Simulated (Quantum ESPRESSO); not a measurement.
# FePt: fixed-moment calculation

FePt (space group P4/mmm, No. 123); a = 2.724 Å and c = 3.713 Å. The total spin moment was held at a series of values (the cell holds 2 atoms), calculated in Quantum ESPRESSO with the PBE functional (a plane-wave cutoff of 544 eV and 14 × 14 × 14 k-points). The second plot shows the slope dE/dM, which is the magnetic field needed to hold each moment. Energies count from the state without a moment.

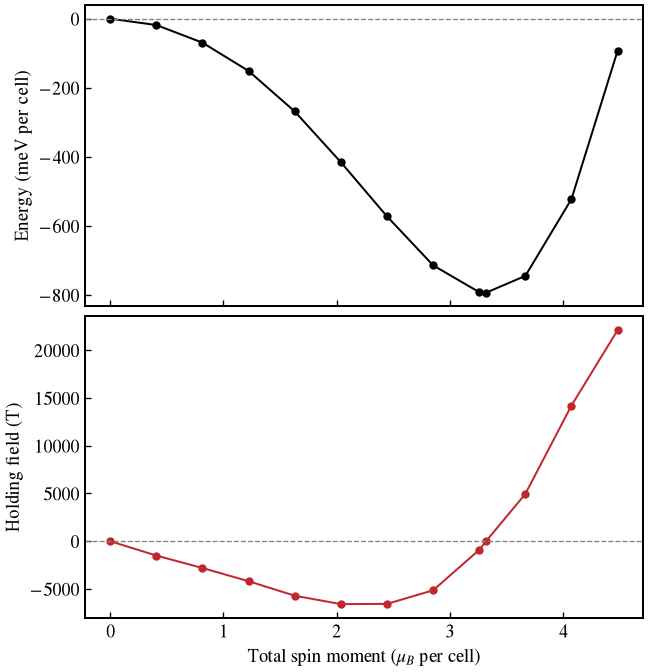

The curve falls from the start: without spin the crystal is unstable towards a moment, as by Stoner's criterion. A run with a free moment settles at 3.32 μB per cell, where the slope vanishes. The lowest point of the curve is 793 meV below the state without spin. Holding 4.48 μB would take about 22000 T, far more than any laboratory magnet gives. The real crystal is a ferromagnet.

Wall times in the study that this comes from, which may hold more runs than are used here (Quantum ESPRESSO's pw.x, SCF, PBE, spin-polarised, FePt, 2 atoms, k-mesh 14×14×14, cutoff 544.2 eV): 13 runs, 1.8 to 2.4 min each, on 4 MPI ranks of Intel Xeon at 2.50GHz (Skylake/Cascade Lake), shared host.

[This study's Quantum ESPRESSO runs used version 7.5.]
